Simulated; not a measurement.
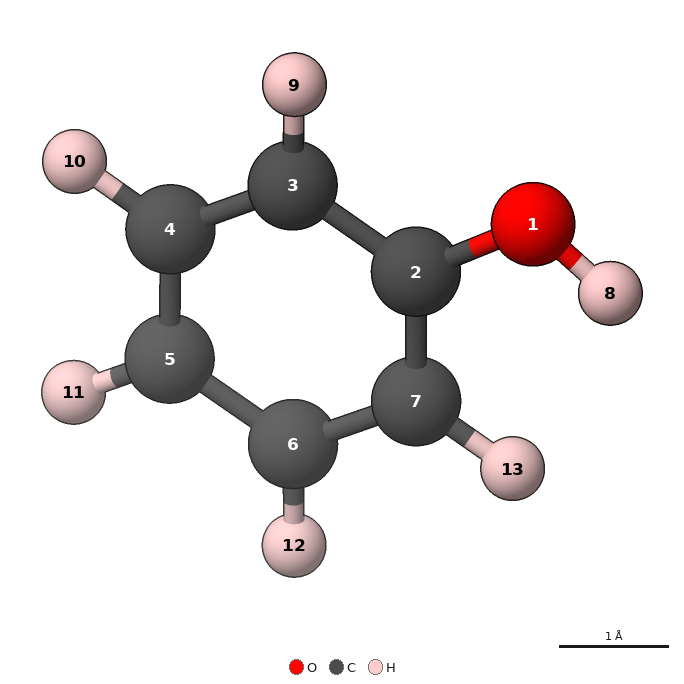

The view is orthographic, and the bar gives the scale. Computed geometry: PBE0-D4/def2-TZVP optimisation.

Write Cartesian coordinates in Å in the frame of the picture: x to the right, y up, z towards the viewer, origin at the mean of the atomic positions.

```xyz
13
C6H6O
O    1.97   0.81   1.27
C    0.89   0.38   0.58
C   -0.25   1.17   0.59
C   -1.37   0.77  -0.10
C   -1.38  -0.43  -0.81
C   -0.24  -1.22  -0.82
C    0.89  -0.82  -0.13
H    2.69   0.18   1.18
H   -0.23   2.10   1.15
H   -2.26   1.39  -0.08
H   -2.27  -0.74  -1.35
H   -0.23  -2.15  -1.37
H    1.78  -1.44  -0.14
```

A run of the PBE0-D4/def2-TZVP relaxation behind this took 27 s of wall time on one NVIDIA H100 GPU, with 2 threads of AMD EPYC 7R13. Shared host and GPU; development build.
